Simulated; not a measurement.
# The stack of 1T-ZrSeTe under silicene, shifted by two thirds of the diagonal between two gates

How do the bands of the stack of 1T-ZrSeTe under silicene, shifted by two thirds of the diagonal follow a displacement field between two gates?

Calculated with an electronic-structure code; plane-wave DFT, PBE-D3(BJ), built-in PAW.

**1. Starting point**

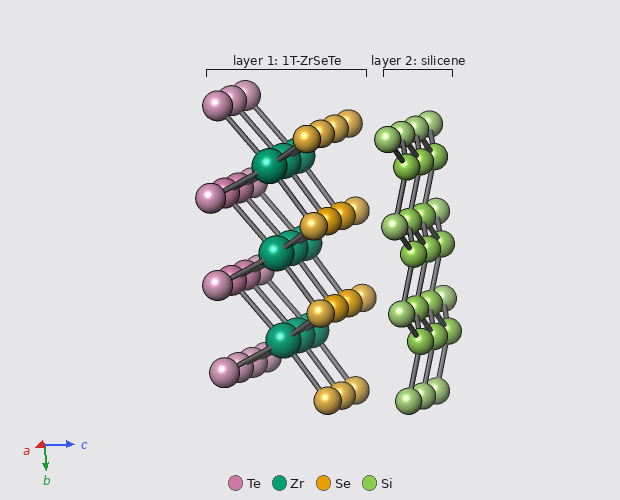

The starting structure, seen from the side, with the c axis across the page (tellurium pink, zirconium teal, selenium orange, silicon green). 2×2×1 cells are drawn. Some periodic images of atoms are drawn too.

The cell holds 5 atoms: 1 Te, 1 Zr, 1 Se and 2 Si. Its edges and angles: a = 3.877 Å, b = 3.877 Å, c = 45.222 Å, α = 90.0°, β = 90.0°, γ = 120.0°. Regions: layer 1: 1T-ZrSeTe, 3 atoms (1 Te, 1 Zr and 1 Se); layer 2: silicene, 2 atoms (2 Si). Vacuum lies along c.

**2. Relaxation**

The starting cell is a guess, so the in-plane lattice and the atoms are relaxed first, with the slab cut off from its images along the normal.

input.yaml reads:

```yaml
crystal:
  lattice:
    - [3.8775, 0.0, 0.0]
    - [-1.93875, 3.3580135032, 0.0]
    - [0.0, 0.0, 45.2219849684]
  atoms:
    - { symbol: Te, position: [0.6666666667, 0.3333333333, 0.4212552813] }
    - { symbol: Zr, position: [0.0, 0.0, 0.4644724667] }
    - { symbol: Se, position: [0.3333333333, 0.6666666667, 0.5013487352] }
    - { symbol: Si, position: [0.3333333333, 0.6666666667, 0.5687938065] }
    - { symbol: Si, position: [0.0, 0.0, 0.5787447187] }
  periodic: [true, true, false]
kpoints:
  mp_grid: { grid: [12, 12, 1] }
hamiltonian:
  xc: pbe
  dispersion: d3bj
scf:
  occupations: { method: fermi_dirac, width: 0.05 }
  convergence: { dr2_threshold: 1.0e-09 }
relax:
  f_tol: 0.004
  max_steps: 90
  cell: {}
output:
  write_potential: true
  write_density: true
  volumetric_format: npy
```

The run is started by

```
$ dft run input.yaml --threads 4 --pin off --max-ram 12288MiB --backend cpu --events-out ev --progress --plain --runs-dir out
```

Numbers of over 12 decimals in the logs are rounded to 6 here.

Output:

```text
Warning: relax.cell: scf.convergence.dr2_threshold = 1e-9 eV is looser than the 1.70553949719e-10 eV advised for a relaxation that steers and ends on the stress (1e-10 eV for each atom of the cell: 5, times the square of relax.cell.stress_2d_tol = 0.05 N/m over 17.1 Å (the atoms' height at the walk's start and 5 Å past either face), 2.920e-2 GPa, over a crystal's default 0.05). What an SCF threshold leaves in a stress goes as its square root, and in the free energy as the threshold itself, and one threshold admits the most on a small cell: [figures from the program's tests cut] Set scf.convergence.dr2_threshold to 1.70553949719e-10 eV or tighter. [rest of the remark cut]
Engine: dft, x86_64-unknown-linux-gnu
Pseudopotentials: kind: paw
Pseudopotential: Te, paw, valence charge 16, recommended cutoff 420 eV (normal), Te.paw
Pseudopotential: Zr, paw, valence charge 12, recommended cutoff 420 eV (normal), Zr.paw
Pseudopotential: Se, paw, valence charge 16, recommended cutoff 420 eV (normal), Se.paw
Pseudopotential: Si, paw, valence charge 4, recommended cutoff 420 eV (normal), Si.paw
Functional definition: PBE
  parameter kappa = 0.804
  parameter beta = 0.066725
  exchange = pbe_x(kappa = kappa, mu = beta*pi^2/3)
  correlation = pbe_c(beta = beta)
Crystal: 5 atoms, lattice volume = 588.822 Å³
Basis set: ecut = 420 eV, 11611 PW (Γ), exchange–correlation on 54×54×640 points (8 copies of the dense FFT grid, shifted against one another)
Bands: 32, of which v1, the nominal top of the filled ones, is band 26 counted from 1 (25 counted from 0)
Symmetry: 6 space group operations
Space group: P3m1 (ITA 156), of the structure as read, at distance tolerance 8.4e-5 Å
k-points: 19 of 144 (time reversal used)
Non-local potential: Te, projectors of the file, l = 0: 2, l = 1: 2, l = 2: 2, l = 3: 2
Non-local potential: Zr, projectors of the file, l = 0: 3, l = 1: 2, l = 2: 2, l = 3: 2
Non-local potential: Se, projectors of the file, l = 0: 2, l = 1: 2, l = 2: 3, l = 3: 1
Non-local potential: Si, projectors of the file, l = 0: 2, l = 1: 2, l = 2: 2
PAW form: soft (Blöchl's): semilocal exchange-correlation on the pseudo side does not see the compensation charge
PAW one-centre angular grid: Te, 590 points (default); XC on 64 Gauss nodes
PAW one-centre angular grid: Zr, 590 points (default); XC on 64 Gauss nodes
PAW one-centre angular grid: Se, 590 points (default); XC on 64 Gauss nodes
PAW one-centre angular grid: Si, 110 points (default); XC on 64 Gauss nodes
Initial density: superposition of atomic densities (neutral atoms: chi_scale 0, normalization atom), corrected by the library's trained network
Initial wavefunctions: pseudopotential atomic-orbital guess
Functional: x = pbe(κ = 0.804, μ = 0.219515), c = pbe(β = 0.066725)
SCF iter   1: F=—  HF=-17908.049643 eV  |F-HF|=—  |Δ(HF+E_count)|=         —  Δρ=1.76e-3  dr2=5.26e-1  ethr=1.77e-3  ⟨swp⟩=14.5  Hψ=4118  notcnv=0
preconditioner: auto → LDOS  [metal: Δε(μ)=0.068 eV  Ē_g=6.859 eV  σ=0.050 eV  W_gap=0.31  n_scr=26 (ndim 8)  ℏωp=7.5 eV  f_vac=0.748  D(μ)=1.01/eV (n_scr^D=8)  β→1.0]
SCF iter   2: F=—  HF=-17908.046553 eV  |F-HF|=—  |Δ(HF+E_count)|=   3.09e-3  Δρ=2.27e-3  dr2=6.61e-1  ethr=1.01e-3  ⟨swp⟩=3.4  Hψ=990  notcnv=0  defer=8
SCF iter   3: F=—  HF=-17908.012036 eV  |F-HF|=—  |Δ(HF+E_count)|=   3.45e-2  Δρ=4.47e-4  dr2=1.08e-2  ethr=1.01e-3  ⟨swp⟩=2.2  Hψ=876  notcnv=0  defer=9
SCF iter   4: F=—  HF=-17908.013197 eV  |F-HF|=—  |Δ(HF+E_count)|=   1.16e-3  Δρ=4.60e-4  dr2=9.20e-3  ethr=2.07e-5  ⟨swp⟩=3.9  Hψ=1572  notcnv=0  defer=7
SCF iter   5: F=—  HF=-17908.012133 eV  |F-HF|=—  |Δ(HF+E_count)|=   1.06e-3  Δρ=1.27e-4  dr2=2.65e-4  ethr=1.77e-5  ⟨swp⟩=2.2  Hψ=695  notcnv=0  defer=7
SCF iter   6: F=—  HF=-17908.012083 eV  |F-HF|=—  |Δ(HF+E_count)|=   5.03e-5  Δρ=3.16e-5  dr2=1.00e-4  ethr=5.10e-7  ⟨swp⟩=3.2  Hψ=1133  notcnv=0  defer=7
SCF iter   7: F=—  HF=-17908.012080 eV  |F-HF|=—  |Δ(HF+E_count)|=   2.64e-6  Δρ=1.13e-5  dr2=3.32e-6  ethr=1.92e-7  ⟨swp⟩=2.9  Hψ=854  notcnv=0  defer=7
SCF iter   8: F=—  HF=-17908.012177 eV  |F-HF|=—  |Δ(HF+E_count)|=   9.63e-5  Δρ=3.65e-6  dr2=2.51e-6  ethr=6.39e-9  ⟨swp⟩=3.1  Hψ=1048  notcnv=0  defer=7
SCF iter   9: F=—  HF=-17908.012177 eV  |F-HF|=—  |Δ(HF+E_count)|=   3.08e-8  Δρ=1.63e-6  dr2=2.75e-7  ethr=4.82e-9  ⟨swp⟩=1.3  Hψ=650  notcnv=0  defer=7
SCF iter  10: F=—  HF=-17908.012177 eV  |F-HF|=—  |Δ(HF+E_count)|=   2.37e-9  Δρ=7.34e-7  dr2=1.16e-8  ethr=5.29e-10  ⟨swp⟩=2.1  Hψ=788  notcnv=0  defer=7
SCF iter  11: F=—  HF=-17908.012177 eV  |F-HF|=—  |Δ(HF+E_count)|=   3.99e-9  Δρ=3.38e-7  dr2=3.52e-9  ethr=2.23e-11  ⟨swp⟩=3.2  Hψ=1195  notcnv=0  defer=7
SCF iter  12: F=-17908.012177 eV  HF=-17908.012177 eV  |F-HF|=2.98e-10  |Δ(HF+E_count)|=  7.02e-10  Δρ=9.56e-8  dr2=3.39e-10  ethr=1.92e-12  ⟨swp⟩=9.4  Hψ=4487  notcnv=0
SCF 1 converged in 12 iterations: F = -17908.012177 eV  dr2 = 3.39e-10
  greatest PAW one-centre occupation: 1.000 electrons in one spin orbital (limit 2), on the Se atom at site 2 (counted from 0), in its partial waves of l = 2
relax step   1: F+E_penalty+E_count = -17908.01217662 eV  Δ(F+E_penalty+E_count) = +0.000e0 eV  max|allowed force component| = 1.217e0 eV/Å  Δτ_max = 0.0000 Å  P = -3.769 N/m  Ω = 588.822 Å³  fix = [c, alpha, beta]  reactions: c -0.000 N/m  (12 SCF iters, accepted)
Crystal: 5 atoms, lattice volume = 580.341 Å³
Basis set: ecut = 420 eV, 11347 PW (Γ), exchange–correlation on 54×54×640 points (8 copies of the dense FFT grid, shifted against one another)
Initial density: handed on by an earlier stage of this run
Initial wavefunctions: those handed on with the density
iter 1 solved again at ethr=6.36e-4 eV; its pass at ethr=3.10e-3 eV (dr2=3.30e-1 eV) is discarded
SCF iter   1: F=—  HF=-17908.171542 eV  |F-HF|=—  |Δ(HF+E_count)|=         —  Δρ=4.06e-3  dr2=3.35e-1  ethr=6.36e-4  ⟨swp⟩=2.2  Hψ=4651  notcnv=0
preconditioner: auto → LDOS  [metal: Δε(μ)=0.083 eV  Ē_g=7.043 eV  σ=0.050 eV  W_gap=0.35  n_scr=26 (ndim 8)  ℏωp=7.6 eV  f_vac=0.752  D(μ)=1.22/eV (n_scr^D=8)  β→1.0]
SCF iter   2: F=—  HF=-17908.211100 eV  |F-HF|=—  |Δ(HF+E_count)|=   3.96e-2  Δρ=4.30e-3  dr2=6.85e-1  ethr=6.36e-4  ⟨swp⟩=5.2  Hψ=1251  notcnv=0  defer=1
SCF iter   3: F=—  HF=-17908.121465 eV  |F-HF|=—  |Δ(HF+E_count)|=   8.96e-2  Δρ=7.65e-4  dr2=1.23e-2  ethr=6.36e-4  ⟨swp⟩=3.7  Hψ=1213  notcnv=0  defer=10
SCF iter   4: F=—  HF=-17908.118996 eV  |F-HF|=—  |Δ(HF+E_count)|=   2.47e-3  Δρ=2.62e-4  dr2=7.32e-4  ethr=2.37e-5  ⟨swp⟩=3.2  Hψ=1152  notcnv=0  defer=10
[...]
SCF iter   4: F=—  HF=-17908.183226 eV  |F-HF|=—  |Δ(HF+E_count)|=   3.57e-4  Δρ=9.07e-5  dr2=2.41e-4  ethr=5.46e-6  ⟨swp⟩=3.0  Hψ=1069  notcnv=0
SCF iter   5: F=—  HF=-17908.183219 eV  |F-HF|=—  |Δ(HF+E_count)|=   7.12e-6  Δρ=2.45e-5  dr2=3.72e-6  ethr=4.64e-7  ⟨swp⟩=3.1  Hψ=1070  notcnv=0
SCF iter   6: F=—  HF=-17908.183290 eV  |F-HF|=—  |Δ(HF+E_count)|=   7.18e-5  Δρ=1.03e-5  dr2=5.25e-7  ethr=7.15e-9  ⟨swp⟩=3.1  Hψ=1236  notcnv=0
SCF iter   7: F=—  HF=-17908.183292 eV  |F-HF|=—  |Δ(HF+E_count)|=   1.09e-6  Δρ=3.20e-6  dr2=8.47e-8  ethr=1.01e-9  ⟨swp⟩=2.9  Hψ=1184  notcnv=0
SCF iter   8: F=—  HF=-17908.183292 eV  |F-HF|=—  |Δ(HF+E_count)|=   1.02e-7  Δρ=7.55e-7  dr2=2.73e-9  ethr=1.63e-10  ⟨swp⟩=2.9  Hψ=1161  notcnv=0
SCF iter   9: F=-17908.183292 eV  HF=-17908.183292 eV  |F-HF|=2.29e-9  |Δ(HF+E_count)|=   1.38e-8  Δρ=1.93e-7  dr2=3.32e-10  ethr=1.92e-12  ⟨swp⟩=12.3  Hψ=4644  notcnv=0
SCF 3 converged in 9 iterations: F = -17908.183292 eV  dr2 = 3.32e-10
relax step   3: F+E_penalty+E_count = -17908.18329171 eV  Δ(F+E_penalty+E_count) = -6.410e-2 eV  max|allowed force component| = 9.689e-2 eV/Å  Δτ_max = 0.1185 Å  P = -0.263 N/m  Ω = 575.399 Å³  energy of the carried Pulay correction = +3.560e-4 eV  fix = [c, alpha, beta]  reactions: c -0.000 N/m  (9 SCF iters, accepted)
[...]
relax step   4: F+E_penalty+E_count = -17908.18513457 eV  Δ(F+E_penalty+E_count) = -1.843e-3 eV  max|allowed force component| = 4.206e-2 eV/Å  Δτ_max = 0.0775 Å  P = -0.042 N/m  Ω = 572.176 Å³  energy of the carried Pulay correction = +4.426e-4 eV  fix = [c, alpha, beta]  reactions: c -0.000 N/m  (9 SCF iters, accepted)
[...]
relax step   5: F+E_penalty+E_count = -17908.18650732 eV  Δ(F+E_penalty+E_count) = -1.373e-3 eV  max|allowed force component| = 7.563e-3 eV/Å  Δτ_max = 0.0298 Å  P = -0.032 N/m  Ω = 572.902 Å³  energy of the carried Pulay correction = +4.231e-4 eV  fix = [c, alpha, beta]  reactions: c -0.000 N/m  (9 SCF iters, accepted)
[...]
relax step   6: F+E_penalty+E_count = -17908.18652401 eV  Δ(F+E_penalty+E_count) = -1.669e-5 eV  max|allowed force component| = 7.531e-3 eV/Å  Δτ_max = 0.0052 Å  P = +0.003 N/m  Ω = 572.820 Å³  energy of the carried Pulay correction = +4.253e-4 eV  fix = [c, alpha, beta]  reactions: c +0.000 N/m  (7 SCF iters, accepted)
[...]
relax step   7: F+E_penalty+E_count = -17908.18653082 eV  Δ(F+E_penalty+E_count) = -6.810e-6 eV  max|allowed force component| = 4.170e-4 eV/Å  Δτ_max = 0.0013 Å  P = -0.004 N/m  Ω = 572.835 Å³  energy of the carried Pulay correction = +4.249e-4 eV  fix = [c, alpha, beta]  reactions: c -0.000 N/m  (6 SCF iters, accepted)
Initial wavefunctions: pseudopotential atomic-orbital guess (no wavefunctions were taken with the density)
iter 1 solved again at ethr=6.67e-7 eV; its pass at ethr=3.10e-3 eV (dr2=3.47e-4 eV) is discarded
SCF iter   1: F=—  HF=-17908.186077 eV  |F-HF|=—  |Δ(HF+E_count)|=         —  Δρ=1.05e-5  dr2=8.67e-8  ethr=6.67e-7  ⟨swp⟩=4.7  Hψ=6409  notcnv=0
eigensolver tolerance schedule: the retry pair's looser diagonalisation over-reported the residual by 4000.69 of it (diagonalisation noise at 6.22 of the residual, at the tolerance the schedule requests for it); recorded, not acted on — ethr = c·dr2/N_el stays at c = 1.0e-1
preconditioner: auto → LDOS  [insulator: Δε(μ)=0.158 eV  Ē_g=7.065 eV  σ=0.050 eV  W_gap=0.63  n_scr=26 (ndim 8)  ℏωp=7.6 eV  f_vac=0.749  D(μ)=1.61/eV (n_scr^D=10)  ε∞_Penn≈2.2  β→1.0]
SCF iter   2: F=—  HF=-17908.186123 eV  |F-HF|=—  |Δ(HF+E_count)|=   4.69e-5  Δρ=2.39e-6  dr2=7.96e-8  ethr=1.67e-10  ⟨swp⟩=5.6  Hψ=2051  notcnv=0
SCF iter   3: F=—  HF=-17908.186123 eV  |F-HF|=—  |Δ(HF+E_count)|=   2.32e-8  Δρ=1.05e-6  dr2=2.49e-8  ethr=1.53e-10  ⟨swp⟩=2.3  Hψ=1103  notcnv=0
SCF iter   4: F=—  HF=-17908.186123 eV  |F-HF|=—  |Δ(HF+E_count)|=  3.49e-10  Δρ=2.69e-7  dr2=1.42e-9  ethr=4.79e-11  ⟨swp⟩=3.3  Hψ=1066  notcnv=0
SCF iter   5: F=-17908.186123 eV  HF=-17908.186123 eV  |F-HF|=6.91e-10  |Δ(HF+E_count)|=   1.36e-9  Δρ=7.97e-8  dr2=9.63e-11  ethr=1.92e-12  ⟨swp⟩=16.7  Hψ=4982  notcnv=0
SCF 8 converged in 5 iterations: F = -17908.186123 eV  dr2 = 9.63e-11
relax step   8: F+E_penalty+E_count = -17908.18612346 eV  Δ(F+E_penalty+E_count) = +4.074e-4 eV  max|allowed force component| = 5.292e-4 eV/Å  Δτ_max = 0.0000 Å  P = -0.006 N/m  Ω = 572.835 Å³  fix = [c, alpha, beta]  reactions: c -0.000 N/m  stress off target by 6.11e-3 N/m on what of the cell is left free  SCF on the basis re-selected at this cell (its energy is not comparable with the rows above)  (5 SCF iters)
basis re-selected at this cell: Δ(F+E_penalty+E_count) = +4.074e-4 eV, ΔP = -0.002 N/m vs the last step (what re-selecting the basis moved, of the pressure what is left beyond the Pulay correction that the steps carried, after the strain that the cell walked since its last selection, with what the two solves' SCF thresholds leave and, on support functions, any second-order correction that the steps lacked; it is no m [...]
SCF converged after 5 iterations
Free energy (F): -17908.186123 eV
Harris-Foulkes:  -17908.186123 eV  (|F-HF|=6.91e-10)
Internal energy: -17908.172968 eV  (E = F + TS)
E sigma→0 (E₀):  -17908.179546 eV
Entropy (-TS):   -0.013155 eV (-2.631 meV/atom)
Fermi energy:    -4.940729 eV
--- Per-component energies (eV) ---
  E_band       = -1476.578397
  E_kinetic    = 710.609465
  E_local      = -172780.381960  (includes V_loc(G=0)·N_el)
  E_nonlocal   = -774.571038
  E_hartree    = 86049.536909
  E_xc         = -499.919201
  E_vxc        = -485.718087  (∫ρ·V_xc dr)
  E_paw        = -10552.635779  (= ΣΔE_a)
  E_vpaw       = -245.590421  (= ΣTr[D̂ρ^β])
  E_aug_tail   = -0.000732  (compensation charges beyond the density's cutoff)
  E_ewald      = 79940.788096
  E_disp       = -1.598729  (pairwise vdW)
  E_smearing   = -0.013155  (= −TS)
  E_closure    = 0.000000  (closes the sum)
  Σ components = -17908.186123   (vs F -17908.186123, Δ=0.00e0)
--- Forces (eV/Å), atoms counted from 1 ---
  atom   1  Te     0.00000000     0.00000000    -0.00052944
  atom   2  Zr    -0.00000000    -0.00000000     0.00027628
  atom   3  Se     0.00000000    -0.00000000     0.00020344
  atom   4  Si    -0.00000000     0.00000000     0.00017016
  atom   5  Si     0.00000000    -0.00000000    -0.00012149
  max |Σ_I F_I| component: 1.04e-6 eV/Å
--- 2D stress c σ (N/m, compression-positive) ---
       -0.006106      -0.000000      -0.000000
       -0.000000      -0.006106      -0.000000
       -0.000000      -0.000000      -0.000000
  P = ½ c Tr σ = -0.0061 N/m
--- Band table (eV; the first three rows and the last of 19) ---
  k-point 0: bands = [... 22 lower, -5.6203, -5.6203, -4.6340, -4.6340, -4.1608, -4.1608, -3.9279, -2.3675, ... 2 higher]
  k-point 1: bands = [... 22 lower, -6.2009, -5.7728, -5.3507, -4.9942, -4.1226, -3.7862, -3.6435, -2.0353, ... 2 higher]
  k-point 2: bands = [... 22 lower, -6.5674, -6.1171, -5.9449, -5.4221, -4.3083, -3.3381, -3.3360, -2.3167, ... 2 higher]
  k-point 18: bands = [... 22 lower, -7.9982, -7.4961, -7.1468, -4.6441, -4.3623, -3.3029, -3.1611, -2.8774, ... 2 higher]
  the weakly bound empty levels are not read free of the cell's end (no_gap_told)
--- Relaxed structure (7 steps of the walk, 7 accepted, 1 SCFs on fresh bases) ---
  F+E_penalty+E_count = -17908.18612346 eV   max|allowed force component| = 5.292e-4 eV/Å   (the final SCF, on the basis selected at the relaxed cell)
  cell:  # Å, volume = 572.8352 Å³
    - [3.824500, 0.0, 0]
    - [-1.912250, 3.312115, 0]
    - [0, 0, 45.2219849684]
  atoms:
    - { symbol: Te, position: [0.666667, 0.333333, 0.423709] }
    - { symbol: Zr, position: [-1.3416787898364416e-17, -3.330669073907781e-17, 0.465400] }
    - { symbol: Se, position: [0.333333, 0.666667, 0.499267] }
    - { symbol: Si, position: [0.333333, 0.666667, 0.566767] }
    - { symbol: Si, position: [-1.3716315911969557e-17, -3.330669073907781e-17, 0.579472] }
```

Wall time 97 s (4 threads of Intel Xeon Platinum 8259CL at 2.50GHz (Skylake/Cascade Lake), shared host); peak memory 1.2 GiB.

Relaxation path:

```
step  energy less that of the first step (eV)  largest force component (eV/Å)  volume (Å³)
   1                                   0.0000                          1.2171       588.82
   2                                  -0.1070                          0.8864       580.34
   3                                  -0.1711                          0.0969       575.40
   4                                  -0.1730                          0.0421       572.18
   5                                  -0.1743                          0.0076       572.90
   6                                  -0.1743                          0.0075       572.82
   7                                  -0.1744                          0.0004       572.84
  8*                                  -0.1739                          0.0005       572.84
```

Relaxation steps marked * repeat the geometry before them on a plane-wave basis chosen anew for their cell, so energy and pressure can jump there.

The run keeps the 6 symmetry operations that it works with, so distortions that break them were not tested.

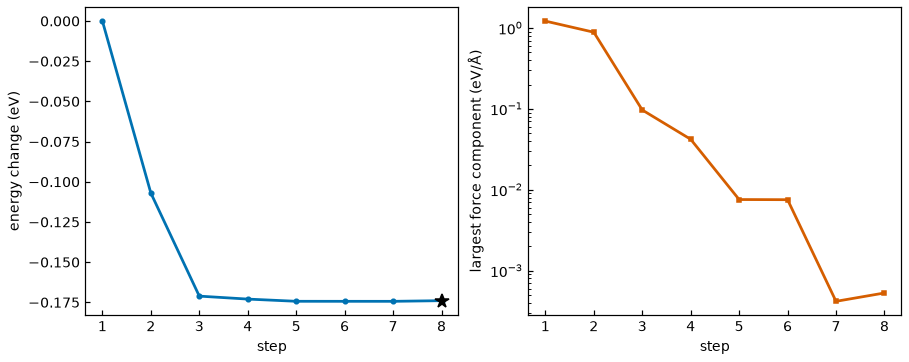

Energy and largest force along the relaxation. Stars mark steps on a basis chosen anew.

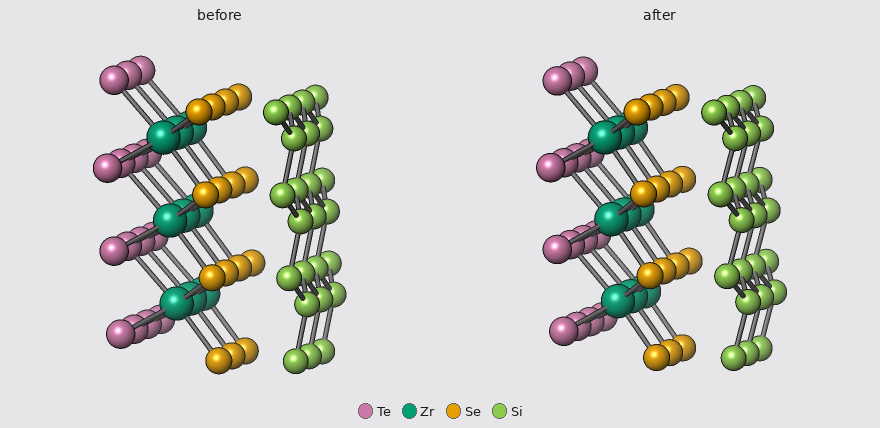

Before and after, at one scale.

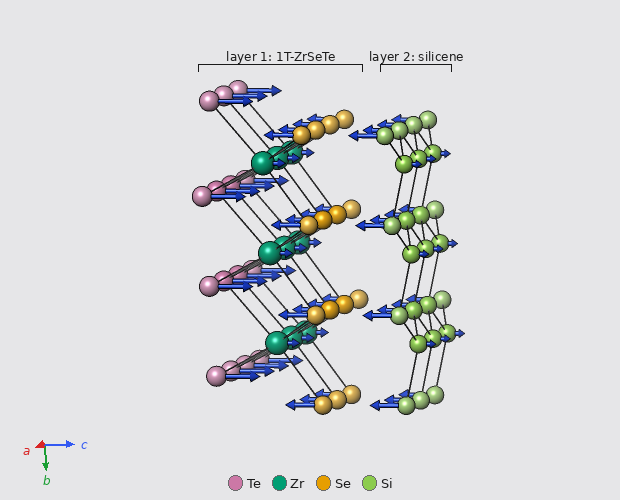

Displacements in the relaxation, exaggerated, measured against the changing cell; the longest in the cell stands for 0.11 Å. 2×2×1 cells are drawn. Some periodic images of atoms are drawn too.

```
cell as run  before  after  change
      a (Å)   3.877  3.825  -1.4 %
      b (Å)   3.877  3.825  -1.4 %
```

The atoms that moved most (Å, along periodic axes as changes of fractional coordinates times the final cell, across vacuum about the mean position):

```
atom     dx     dy      dz  length
 Te1  0.000  0.000   0.111   0.111
 Se3  0.000  0.000  -0.094   0.094
 Si4  0.000  0.000  -0.092   0.092
 Zr2  0.000  0.000   0.042   0.042
 Si5  0.000  0.000   0.033   0.033
```

Final coordinates:

```xyz
5
Lattice="3.8245 0.0000 0.0000 -1.9123 3.3121 0.0000 0.0000 0.0000 45.2220" Properties=species:S:1:pos:R:3
Te    1.9123    1.1040   19.1610
Zr    0.0000    0.0000   21.0463
Se    0.0000    2.2081   22.5779
Si    0.0000    2.2081   25.6304
Si    0.0000    0.0000   26.2049
```

Numbers from this step:

- energy at zero smearing: -17908.1795 eV

The lattice constant a goes from 3.877 to 3.825 Å.

[end of part 1 of 3]

[Logs are printed without paths, hosts, clocks, repeated set-up lines and the standing remarks that a program may print on its own settings, such as how far it seeks lower states.]

[Hosts, paths, dates, database ids (printed as entryN), source tags and the programs' standing remarks are cut or masked in the printed files.]

[Maps of the electrostatic potential energy from the program leave out the sawtooth potential of an applied field or a dipole correction, so their vacuum need not be flat; planar profiles and work functions include it.]
